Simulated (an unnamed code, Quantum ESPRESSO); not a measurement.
## InAs (zinc blende): bulk modulus from a few volumes

How stiff is zinc blende InAs under hydrostatic load? Each row relaxes cell and atoms at a set pressure. The phase is followed to these pressures whether or not it stays the stable one.

Calculated with Quantum ESPRESSO 7.5, PBEsol, GBRV 1.5 ultrasoft potentials, cutoff 680 eV, Fermi–Dirac smearing 0.02 eV, k-mesh 8×8×8, no spin polarisation, no spin-orbit coupling.

The series also meant to hold 30 (pressure); those runs didn't finish, missed their thresholds or give no value for this table.

Reference cell, relaxed at zero pressure with PBEsol (F-43m): a = 4.3050 Å, b = 4.3050 Å, c = 4.3050 Å, α = 60.00°, β = 60.00°, γ = 60.00°.

```
atom       x       y       z
  In  0.0000  0.0000  0.0000
  As  0.7500  0.7500  0.7500
```

```csv
V (Å³/atom),V/V0,P (GPa),E − E0 (meV/atom)
30.6548,1.0867,−3.819,30.4
26.2059,0.9290,4.932,29.9
24.7438,0.8772,9.983,97.5
23.6268,0.8376,15.061,184.9
```

V0 = 28.2079 Å³ an atom, where the residual pressure P0 is +0.018 GPa. **Question.** Fit the Birch–Murnaghan law and give the pressure and the energy at V = 22.7126 Å³ an atom, a row left out above.

With the Eulerian strain f = ½[(V0/V)^(2/3) − 1] and F = (P − P0)/[3f(1 + 2f)^(5/2)], the third-order law is the line F = B0 + (3/2) B0 (B′ − 4) f.

| f | F (GPa) |
| --- | --- |
| 0.06270 | 59.52 |
| 0.04564 | 58.50 |
| 0.02515 | 57.61 |
| −0.02697 | 54.47 |

A straight line through the 4 rows: the means are 0.02663 for f and 57.525 for F, Σ(Δx)² = 0.004538 and ΣΔxΔy = 0.2541, so the slope is 0.2541/0.004538 = 56.003 and the intercept 57.525 − (56.003)(0.02663) = 56.034.

Hence B0 = 56.0 GPa and B′ = 4 + (56.0)/(1.5 × 56.0) = 4.67. For the withheld volume f = 0.07770, F = 60.39 GPa and P = 20.22 GPa, an extrapolation past the fitted rows. The run itself gives 20.20 GPa, so the estimate misses by 0.02 GPa; the fitted rows themselves lie up to 0.01 GPa off the law.

Integrating the same law gives E − E0 = (9/2) B0 V0 f²[1 + (B′ − 4) f] + P0(V0 − V), with 1 GPa Å³ = 6.2415 meV: 282.5 meV an atom. The run itself gives 285.7 meV, so the estimate misses by 3.2 meV; the fitted rows themselves lie up to 2.5 meV off the law.

The same fit over all rows at other levels or in other programs gives B0 = 55 GPa with PBEsol (unnamed code).

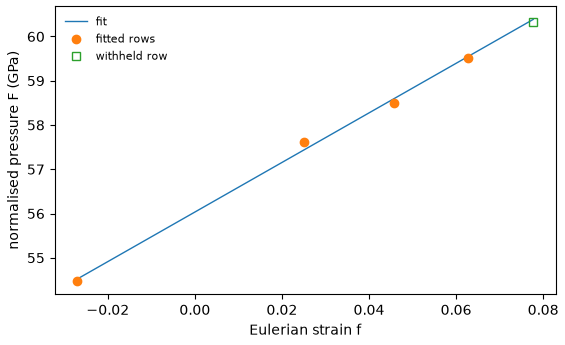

The fitted law, the rows behind it and the withheld row.

Measured cost of this study's runs, whether or not they are used above (PBEsol, InAs, 2 atoms, k-mesh 8×8×8), on shared hosts:

| program | run | cutoff | hardware | runs | wall time |
| --- | --- | --- | --- | --- | --- |
| unnamed code | cell relaxation | 600 eV | 4 threads of Arm Neoverse V1 | 4 | 3.2 to 6.5 s each |
| unnamed code | cell relaxation and bands | 600 eV | 4 threads of Arm Neoverse V1 | 2 | 8.6 s each |

[Logs are printed without paths, hosts, clocks, repeated set-up lines and the standing remarks that a program may print on its own settings, such as how far it seeks lower states.]
